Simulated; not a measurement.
Geometry relaxation of C3H9AlBF (part 1 of 2)

C3H9AlBF, SMILES CB[CH](F)[AlH][CH3], computed with RKS CAM-B3LYP/STO-3G.

It belongs to a series of runs on one base structure; here: start relaxed. Figures and captions count atoms from 1; the log counts them from 0 in places.

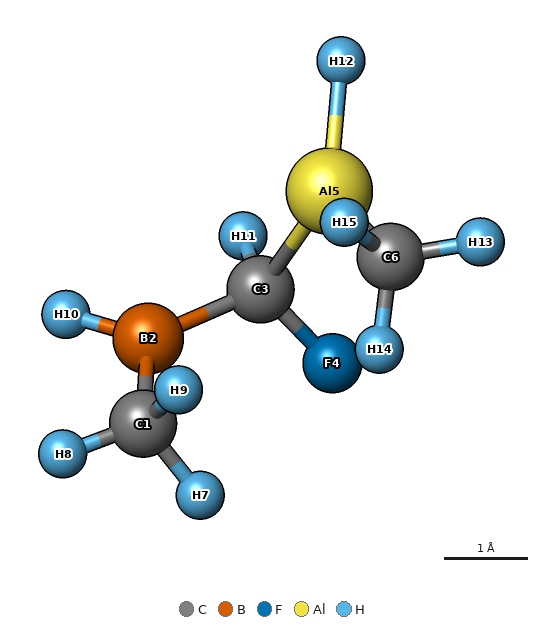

Figure 1. The structure as given in the input (ball-and-stick view, seen at a tilt; atoms are numbered from 1 in the order of the input). Sticks mark near contacts. Bond lengths as drawn: Al–C 1.99 to 2.01 Å, Al–H 1.62 Å, B–C 1.54 to 1.58 Å, B–H 1.19 Å, C–F 1.31 Å and C–H 1.06 to 1.15 Å.

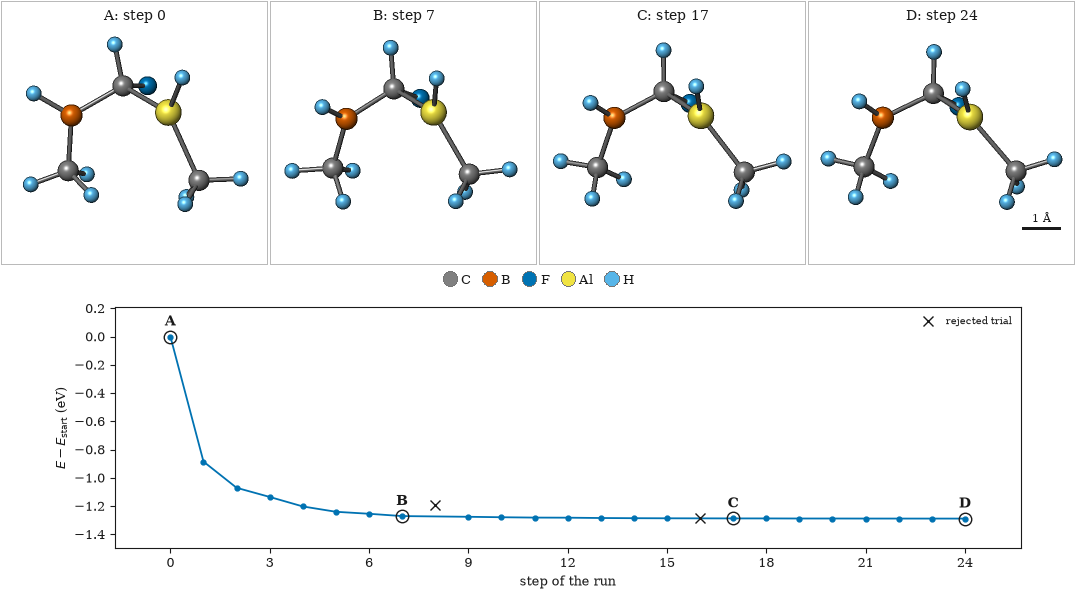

Figure 2. Frames of the relaxation (ball-and-stick view, seen at a tilt) above the curves, on which the letters mark them (the first geometry is step 0 here and step 1 in the log).

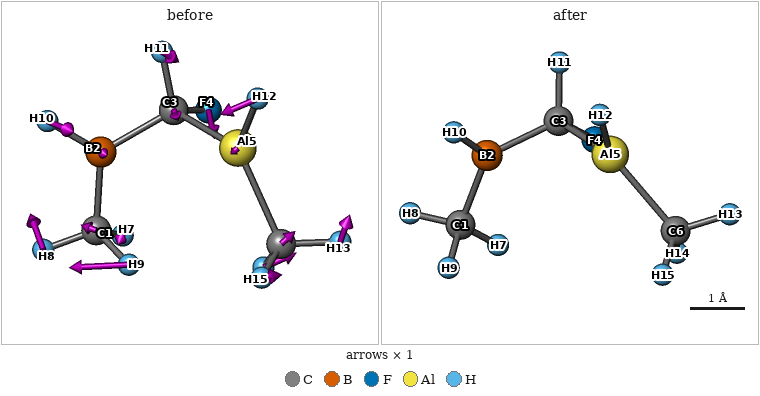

Figure 3. Before (left) and after (right) the relaxation, at one scale (ball-and-stick view, seen at a tilt). The pink arrows give the displacements, at true length. The largest move after the best rigid fit is that of H9, 1.14 Å. Largest moves by element: H 1.14 Å, F 0.60 Å, C 0.37 Å, B 0.22 Å, Al 0.19 Å. Among the contacts that change: Al5–H12 1.621 → 1.492 Å, C3–F4 1.311 → 1.415 Å, Al5–C6 1.991 → 1.901 Å, B2–C3 1.580 → 1.521 Å. Among the angles that change: B2–C3–Al5 111.3° → 98.0°, B2–C3–H11 108.4° → 114.2°, Al5–C3–H11 106.9° → 101.3°. After 24 geometry steps the energy has fallen by 1.289 eV. Largest force component: 5.7 eV/Å at the start, 0.014 eV/Å at the end. The line search rejected the trial steps at points 8, 16 (counted from 0) and went back. (Atoms are counted from 1 in the order of the input.)

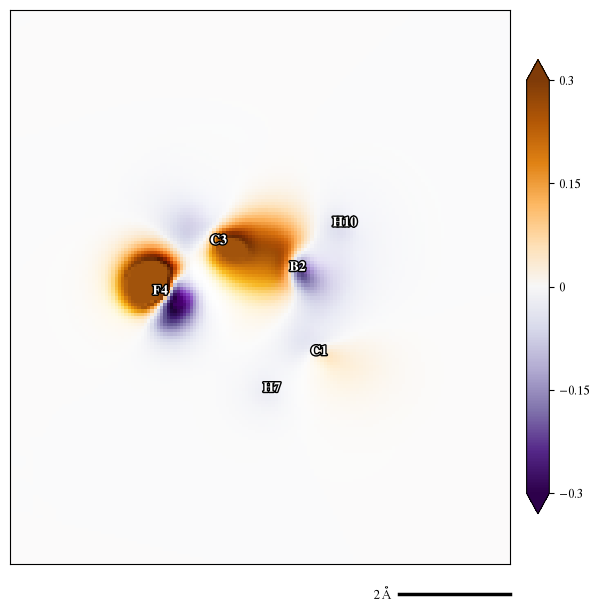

Figure 4. The HOMO on the plane of atoms C1, B2 and H10 (values in Å⁻³ᐟ²; the overall sign is arbitrary). Its energy is −5.13 eV.

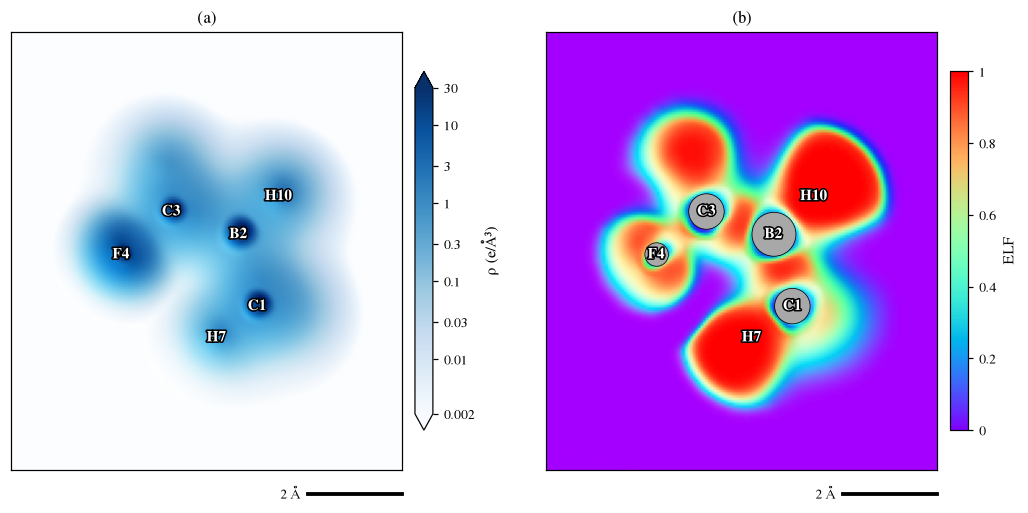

Figure 5. (a) electron density; (b) electron localisation function on the plane of atoms C1, B2 and H10. Grey discs, where drawn, cover atomic cores. The section cuts through C, B, F and H sites.

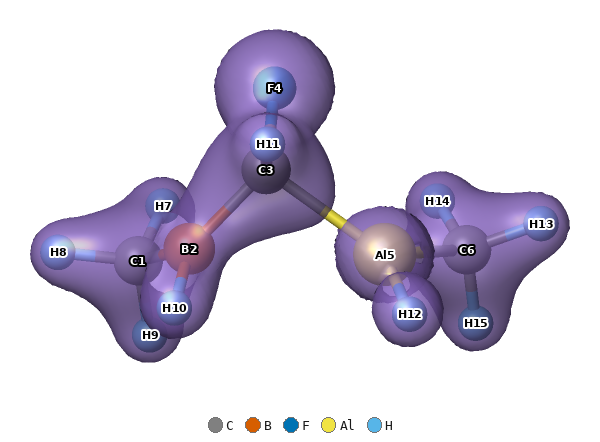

Figure 6. Isosurface of the electron density at 0.6 e/Å³ (purple), seen from the side. At this value the surface falls into two separate pieces. On the grid the lowest density along these lines, outside the cores, is 1.5 e/Å³ (C–F, 1.41 Å), 1.3 e/Å³ (C–B, 1.52 Å), 0.71 e/Å³ (C–Al, 1.90 Å) and 1.8 e/Å³ (C–H, 1.09 Å).

The input that produced these results follows, with the program's output.

Input file:
```yaml
crystal:
  periodic: [false, false, false]
  atoms:
    - { symbol: C, position_ang: [-1.314, -1.462, -0.4246] }
    - { symbol: B, position_ang: [-0.2666, -1.5395, 0.7056] }
    - { symbol: C, position_ang: [0.2507, -0.2509, 1.4592] }
    - { symbol: F, position_ang: [-0.6991, 0.483, 1.987] }
    - { symbol: Al, position_ang: [1.3718, 0.9022, 0.2498] }
    - { symbol: C, position_ang: [0.5015, 1.8854, -1.2467] }
    - { symbol: H, position_ang: [-2.2264, -0.8826, -0.04] }
    - { symbol: H, position_ang: [-1.6221, -2.415, -0.7772] }
    - { symbol: H, position_ang: [-0.9444, -0.8428, -1.2588] }
    - { symbol: H, position_ang: [0.0985, -2.6074, 1.0737] }
    - { symbol: H, position_ang: [0.9282, -0.5847, 2.3258] }
    - { symbol: H, position_ang: [2.9536, 1.0941, 0.547] }
    - { symbol: H, position_ang: [0.6124, 2.9876, -1.1439] }
    - { symbol: H, position_ang: [-0.6123, 1.6669, -1.2287] }
    - { symbol: H, position_ang: [0.9464, 1.515, -2.1987] }
basis:
  gaussian: { orbitals: STO-3G }
hamiltonian:
  xc: cam_b3lyp
relax:
  f_tol: 0.02
  max_steps: 40
scf:
  lower_state_search: "off"
output:
  orbitals: {}
```

Launched with:
```bash
dft run input.yaml --threads 1 --pin off --max-ram 2048MiB --backend cpu --events-out ev --progress --plain --runs-dir out
```

What the program printed:
```
The last accepted step is kept in [file] (removed where the run ends without a failure and the disk answers)
Engine: dft, aarch64-unknown-linux-gnu
Functional definition: CAM-B3LYP
  parameter alpha = 0.19
  parameter beta = 0.46
  parameter omega = 0.33/bohr
  parameter ac = 0.81
  exchange = (1 - alpha - beta)*b88_x + beta*b88_x_sr(omega) + alpha*exact_x + beta*exact_x_lr(omega)
  correlation = (1 - ac)*vwn5_c + ac*lyp_c
these checks for a lower state are left out or cut short: stability, starts, cluster_reference, orbital_swaps, neighbouring_geometries, increment
626 factors; integrals over basis functions are off by at most 2.0e-5 eV
272 factors; integrals over basis functions are off by at most 5.6e-7 eV
mean field evaluation 1: about -13075.6191 eV, gradient 2.1e1 eV
mean field evaluation 2: about -13076.8454 eV, gradient 1.1e1 eV
mean field evaluation 4: about -13077.2016 eV, gradient 6.0e-1 eV
mean field evaluation 8: about -13077.0996 eV, gradient 1.3e-2 eV
mean field evaluation 16: about -13077.0996 eV, gradient 8.6e-6 eV
mean field -13077.09955381 eV, -480.5745446263 hartree, gradient 8.6e-6 eV, S^2 0.000000; 0 other end points of the search recorded, 0 dependent functions left out
the calculation of the forces begins
reference -13077.09966252 eV, -480.5745486213 hartree; 27, 27 occupied and 16, 16 virtual orbitals, 626 factors
relax step   1: F+E_penalty+E_count = -13077.09955381 eV  Δ(F+E_penalty+E_count) = +0.000e0 eV  max|allowed force component| = 5.677e0 eV/Å  Δτ_max = 0.0000 Å  (14 SCF iters, accepted)
these checks for a lower state are left out or cut short: stability, starts, cluster_reference, orbital_swaps, neighbouring_geometries, increment
626 factors; integrals over basis functions are off by at most 2.3e-5 eV
272 factors; integrals over basis functions are off by at most 6.0e-7 eV
mean field -13077.98504798 eV, -480.6070859367 hartree, gradient 1.7e-6 eV, S^2 0.000000; 0 other end points of the search recorded, 0 dependent functions left out
[... from here on the field's lines of each further geometry are left out, up to the last ...]
relax step   2: F+E_penalty+E_count = -13077.98504798 eV  Δ(F+E_penalty+E_count) = -8.855e-1 eV  max|allowed force component| = 1.441e0 eV/Å  Δτ_max = 0.1949 Å  (20 SCF iters, accepted)
relax step   3: F+E_penalty+E_count = -13078.17057778 eV  Δ(F+E_penalty+E_count) = -1.855e-1 eV  max|allowed force component| = 6.257e-1 eV/Å  Δτ_max = 0.1949 Å  (19 SCF iters, accepted)
relax step   4: F+E_penalty+E_count = -13078.23539721 eV  Δ(F+E_penalty+E_count) = -6.482e-2 eV  max|allowed force component| = 8.287e-1 eV/Å  Δτ_max = 0.1979 Å  (19 SCF iters, accepted)
relax step   5: F+E_penalty+E_count = -13078.30260885 eV  Δ(F+E_penalty+E_count) = -6.721e-2 eV  max|allowed force component| = 5.798e-1 eV/Å  Δτ_max = 0.1836 Å  (18 SCF iters, accepted)
relax step   6: F+E_penalty+E_count = -13078.34036445 eV  Δ(F+E_penalty+E_count) = -3.776e-2 eV  max|allowed force component| = 3.723e-1 eV/Å  Δτ_max = 0.1917 Å  (18 SCF iters, accepted)
relax step   7: F+E_penalty+E_count = -13078.35446021 eV  Δ(F+E_penalty+E_count) = -1.410e-2 eV  max|allowed force component| = 2.979e-1 eV/Å  Δτ_max = 0.0735 Å  (18 SCF iters, accepted)
relax step   8: F+E_penalty+E_count = -13078.37087715 eV  Δ(F+E_penalty+E_count) = -1.642e-2 eV  max|allowed force component| = 2.175e-1 eV/Å  Δτ_max = 0.1093 Å  (18 SCF iters, accepted)
relax step   9: F+E_penalty+E_count = -13078.29257316 eV  Δ(F+E_penalty+E_count) = +7.830e-2 eV  max|allowed force component| = 1.043e0 eV/Å  Δτ_max = 0.1509 Å  (18 SCF iters, rejected (line search))
relax step  10: F+E_penalty+E_count = -13078.37582153 eV  Δ(F+E_penalty+E_count) = -4.944e-3 eV  max|allowed force component| = 9.689e-2 eV/Å  Δτ_max = 0.0754 Å  (17 SCF iters, accepted)
relax step  11: F+E_penalty+E_count = -13078.37905484 eV  Δ(F+E_penalty+E_count) = -3.233e-3 eV  max|allowed force component| = 1.317e-1 eV/Å  Δτ_max = 0.0956 Å  (18 SCF iters, accepted)
relax step  12: F+E_penalty+E_count = -13078.38150508 eV  Δ(F+E_penalty+E_count) = -2.450e-3 eV  max|allowed force component| = 1.220e-1 eV/Å  Δτ_max = 0.0997 Å  (18 SCF iters, accepted)
relax step  13: F+E_penalty+E_count = -13078.38218004 eV  Δ(F+E_penalty+E_count) = -6.750e-4 eV  max|allowed force component| = 1.904e-1 eV/Å  Δτ_max = 0.1046 Å  (17 SCF iters, accepted)
relax step  14: F+E_penalty+E_count = -13078.38451684 eV  Δ(F+E_penalty+E_count) = -2.337e-3 eV  max|allowed force component| = 1.583e-1 eV/Å  Δτ_max = 0.0557 Å  (18 SCF iters, accepted)
relax step  15: F+E_penalty+E_count = -13078.38577207 eV  Δ(F+E_penalty+E_count) = -1.255e-3 eV  max|allowed force component| = 4.197e-2 eV/Å  Δτ_max = 0.0160 Å  (19 SCF iters, accepted)
relax step  16: F+E_penalty+E_count = -13078.38650072 eV  Δ(F+E_penalty+E_count) = -7.286e-4 eV  max|allowed force component| = 1.903e-2 eV/Å  Δτ_max = 0.0399 Å  (18 SCF iters, accepted)
relax step  17: F+E_penalty+E_count = -13078.38622025 eV  Δ(F+E_penalty+E_count) = +2.805e-4 eV  max|allowed force component| = 2.025e-1 eV/Å  Δτ_max = 0.1347 Å  (17 SCF iters, rejected (line search))
relax step  18: F+E_penalty+E_count = -13078.38736181 eV  Δ(F+E_penalty+E_count) = -8.611e-4 eV  max|allowed force component| = 3.054e-2 eV/Å  Δτ_max = 0.0657 Å  (18 SCF iters, accepted)
relax step  19: F+E_penalty+E_count = -13078.38746415 eV  Δ(F+E_penalty+E_count) = -1.023e-4 eV  max|allowed force component| = 1.190e-1 eV/Å  Δτ_max = 0.0974 Å  (18 SCF iters, accepted)
relax step  20: F+E_penalty+E_count = -13078.38801482 eV  Δ(F+E_penalty+E_count) = -5.507e-4 eV  max|allowed force component| = 4.694e-2 eV/Å  Δτ_max = 0.0136 Å  (13 SCF iters, accepted)
relax step  21: F+E_penalty+E_count = -13078.38807101 eV  Δ(F+E_penalty+E_count) = -5.619e-5 eV  max|allowed force component| = 4.133e-2 eV/Å  Δτ_max = 0.0105 Å  (12 SCF iters, accepted)
relax step  22: F+E_penalty+E_count = -13078.38834033 eV  Δ(F+E_penalty+E_count) = -2.693e-4 eV  max|allowed force component| = 1.392e-2 eV/Å  Δτ_max = 0.0217 Å  (19 SCF iters, accepted)
relax step  23: F+E_penalty+E_count = -13078.38844213 eV  Δ(F+E_penalty+E_count) = -1.018e-4 eV  max|allowed force component| = 2.487e-2 eV/Å  Δτ_max = 0.0356 Å  (19 SCF iters, accepted)
the calculation of the forces begins
reference -13078.38864676 eV, -480.6219179181 hartree; 27, 27 occupied and 16, 16 virtual orbitals, 627 factors
relax step  24: F+E_penalty+E_count = -13078.38853757 eV  Δ(F+E_penalty+E_count) = -9.544e-5 eV  max|allowed force component| = 1.849e-2 eV/Å  Δτ_max = 0.0164 Å  (13 SCF iters, accepted)
these checks for a lower state are left out or cut short: stability, starts, cluster_reference, orbital_swaps, neighbouring_geometries, increment
627 factors; integrals over basis functions are off by at most 5.9e-5 eV
272 factors; integrals over basis functions are off by at most 6.7e-7 eV
mean field -13078.38860341 eV, -480.6219163253 hartree, gradient 1.9e-6 eV, S^2 0.000000; 0 other end points of the search recorded, 0 dependent functions left out
the calculation of the forces begins
reference -13078.38871263 eV, -480.6219203389 hartree; 27, 27 occupied and 16, 16 virtual orbitals, 627 factors
relax step  25: F+E_penalty+E_count = -13078.38860341 eV  Δ(F+E_penalty+E_count) = -6.585e-5 eV  max|allowed force component| = 1.412e-2 eV/Å  Δτ_max = 0.0272 Å  (19 SCF iters, accepted)
Total energy: -13078.38871263 eV, -480.6219203389 hartree
Atom 0 at    -1.405765    -1.741656    -0.301268 Å, force     0.003014     0.003131     0.003666 eV/Å
Atom 1 at    -0.132949    -1.430557     0.572913 Å, force     0.001334    -0.001095    -0.002544 eV/Å
Atom 2 at     0.035710    -0.135183     1.351516 Å, force     0.005552    -0.000832    -0.001744 eV/Å
Atom 3 at    -1.100408     0.671904     1.596534 Å, force    -0.002420     0.002091    -0.000519 eV/Å
Atom 4 at     1.308340     0.754771     0.131988 Å, force    -0.001648    -0.000539    -0.002936 eV/Å
Atom 5 at     0.664690     2.126680    -1.015138 Å, force    -0.004327     0.008377    -0.000218 eV/Å
Atom 6 at    -2.153216    -0.941543    -0.277185 Å, force    -0.001230     0.001896     0.000843 eV/Å
Atom 7 at    -1.883422    -2.657243     0.074557 Å, force    -0.002074    -0.004554     0.001081 eV/Å
Atom 8 at    -1.145912    -1.945117    -1.348488 Å, force     0.001617    -0.000221    -0.004268 eV/Å
Atom 9 at     0.778404    -2.168140     0.539635 Å, force    -0.002649     0.000292     0.001938 eV/Å
Atom 10 at     0.649613    -0.234790     2.273327 Å, force    -0.001110    -0.000244     0.000670 eV/Å
Atom 11 at     2.750180     0.383185     0.225915 Å, force    -0.001308     0.001296     0.000713 eV/Å
Atom 12 at     1.141308     3.087685    -0.794137 Å, force    -0.005629    -0.010858    -0.004717 eV/Å
Atom 13 at    -0.415935     2.274580    -0.936299 Å, force     0.014123    -0.001718    -0.000744 eV/Å
Atom 14 at     0.887561     1.904723    -2.064369 Å, force    -0.003244     0.002980     0.008778 eV/Å
Dipole moment:     0.287518     0.157362    -0.059037 e Å
Checks for a lower state left out: stability, starts, cluster_reference, orbital_swaps, neighbouring_geometries, increment
```

Timing: the CAM-B3LYP/STO-3G relaxation behind this (15 atoms in its input) took 86 s of wall time on one thread of Arm Neoverse V1, with a peak memory of 0.14 GiB. The host was shared with other jobs. The program was a development build.
